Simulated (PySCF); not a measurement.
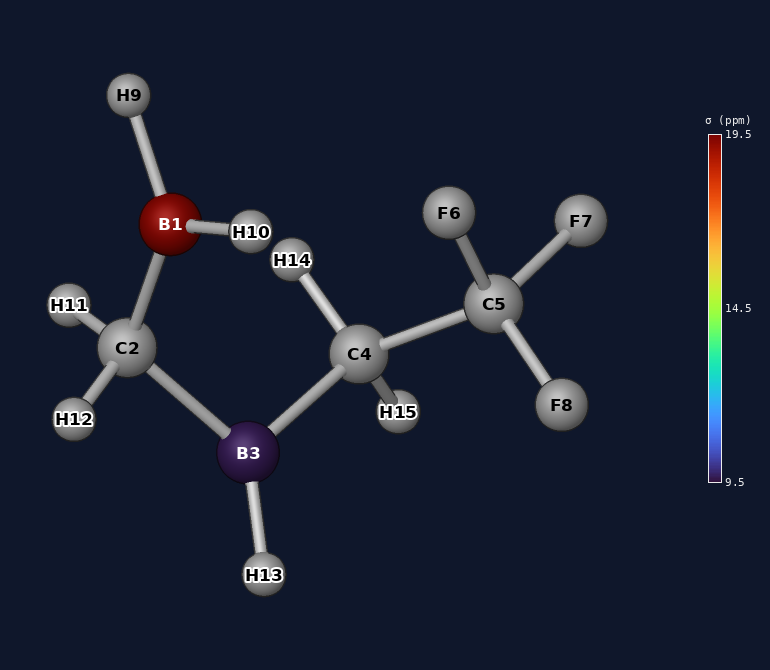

Atoms are coloured by their isotropic NMR shieldings (B only, the others grey). Geometry: a frame of a GFN2-xTB molecular-dynamics simulation, not a minimum. Level of theory: GIAO PBE0/pcSseg-1 NMR shielding, non-relativistic, gas phase (PySCF 2.14.0).

Give the isotropic NMR shieldings of the B atoms atom by atom.

| atom | σ (ppm) |
| --- | --- |
| B1 | 19.4 |
| B3 | 9.6 |

The PBE0/pcSseg-1 NMR shielding run behind this (15 atoms in its input) needed 56 s of wall time on one thread (processor not recorded).
